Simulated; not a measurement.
# NbB₂/SiC/Mg, plane by plane

A film of SiC between NbB₂ and Mg, with empty space beyond the electrodes. The atoms were relaxed with PBE.

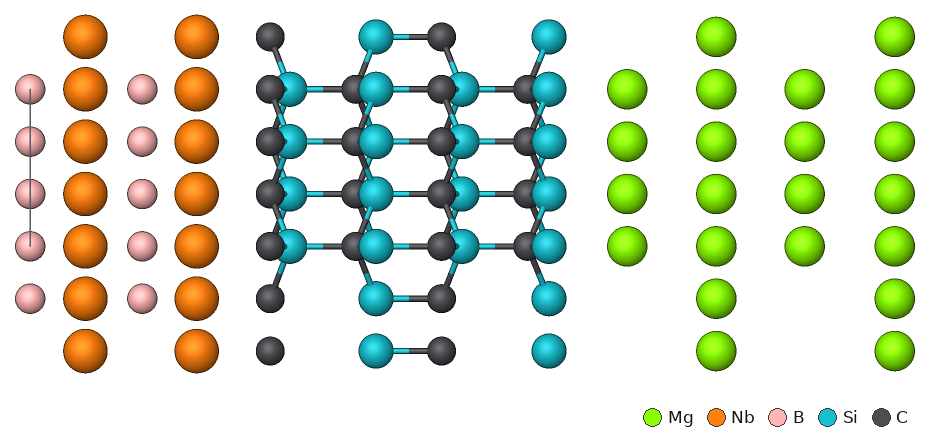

SiC has the wurtzite structure here. Left to right the picture shows four planes of NbB₂, eight planes that each hold Si or C, and four planes of Mg. From its first to its last plane the SiC film measures 8.23 Å. Next to it the electrodes' nearest planes stand 2.17 Å away on the left and 2.31 Å on the right. To share one net in the plane, the materials are stretched (+) or compressed (−) along the interface: NbB₂ by −0.6 % and Mg by −3.1 %.

| plane | atoms | distance to the next (Å) |
| --- | --- | --- |
| 1 | 2 B | 1.63 |
| 2 | 1 Nb | 1.68 |
| 3 | 2 B | 1.61 |
| 4 | 1 Nb | 2.17 |
| 5 | 1 C | 0.58 |
| 6 | 1 Si | 1.95 |
| 7 | 1 C | 0.60 |
| 8 | 1 Si | 1.93 |
| 9 | 1 C | 0.60 |
| 10 | 1 Si | 1.94 |
| 11 | 1 C | 0.63 |
| 12 | 1 Si | 2.31 |
| 13 | 1 Mg | 2.63 |
| 14 | 1 Mg | 2.61 |
| 15 | 1 Mg | 2.66 |
| 16 | 1 Mg |  |

Cost of the run (relaxation of atoms, PBE, Mg2NbSi2B2C2, 18 atoms, k-mesh 8×8×1, cutoff 420 eV): 24 s of wall time on 4 threads of Arm Neoverse V2, shared host.
